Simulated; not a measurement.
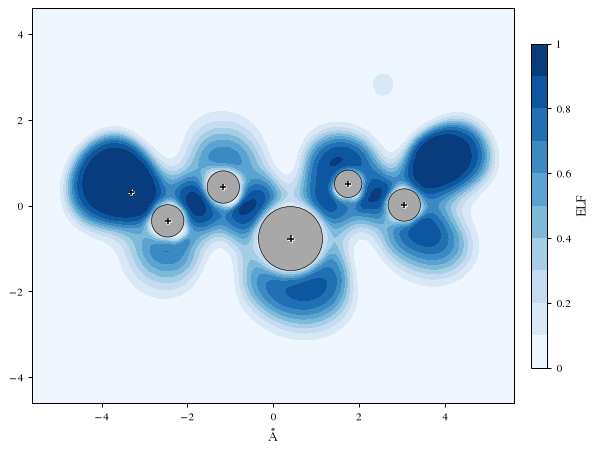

The ELF on a plane through atoms (crosses mark nuclei in the plane; grey discs cover the cores).

All numbers below come from an electronic-structure code, RKS PBE0-D4/def2-TZVPP.

Candidates:
A. C2H5GaSSi
B. CH3BrSSn (SMILES C[S][Sn][Br])
C. C4H14AsNSi (SMILES CC[As]([SiH3])N(C)C)

Which candidate gave the map?

Candidate C: C4H14AsNSi on the plane of atoms C1, C2 and As3, which holds C, As, N and H. C–N (1.45 Å): the ELF peaks at about 0.90 between the atoms, as expected for localised, covalent bonding. C–C (1.52 Å): the ELF peaks at about 0.95 between the atoms, as expected for a covalent bond.

Timing: 3 timed runs behind this (PBE0-D4/def2-TZVPP single point) took 3 to 3.8 s of wall time each, on 4 threads of AMD EPYC 7R13 or Intel Xeon Platinum 8488C, plus one NVIDIA H100 GPU for one of the runs. Shared hosts and GPUs; development build.
